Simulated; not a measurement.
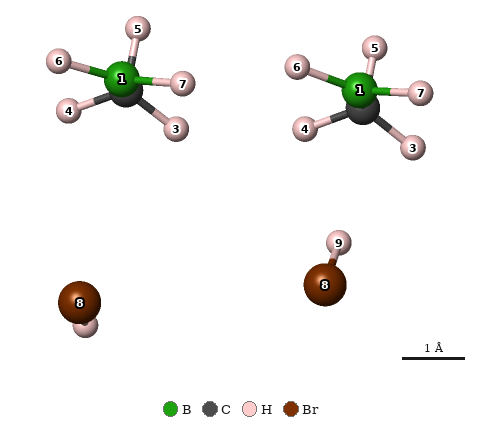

Two geometries of CH6BBr, drawn at one scale. One is the start of a relaxation, the other its converged end. A ball-and-stick model, seen from a free direction.

Computed with RHF/def2-SVP. Set-up: no spin polarisation; force threshold 0.03 eV/Å; at most 50 steps.

Question: Which one is relaxed?

Answer: The left one is the relaxed one. The run was meant to prepare an end point of a later path (reaction) calculation, from a guessed geometry; whether the relaxed structure still is that end point isn't judged here. The atom that moves furthest after the best rigid fit is an H atom (1.37 Å). Largest moves by element: H 1.37 Å, Br 0.37 Å, C 0.30 Å, B 0.19 Å. Among the contacts that change: Br–H 1.490 → 1.409 Å, B–C 1.592 → 1.574 Å. After 14 accepted moves (15 points after the start) the energy has fallen by 23.2 kJ/mol. Largest force component: 1.6 eV/Å at the start, 0.026 eV/Å at the end. The line search rejected the trial step at point 6 of the run, counted from 0. The run took 25 s on 1 thread of Arm Neoverse V2, with other jobs on the host, peak memory 0.17 GiB.

Limits of the set-up: Hartree-Fock leaves out electron correlation.
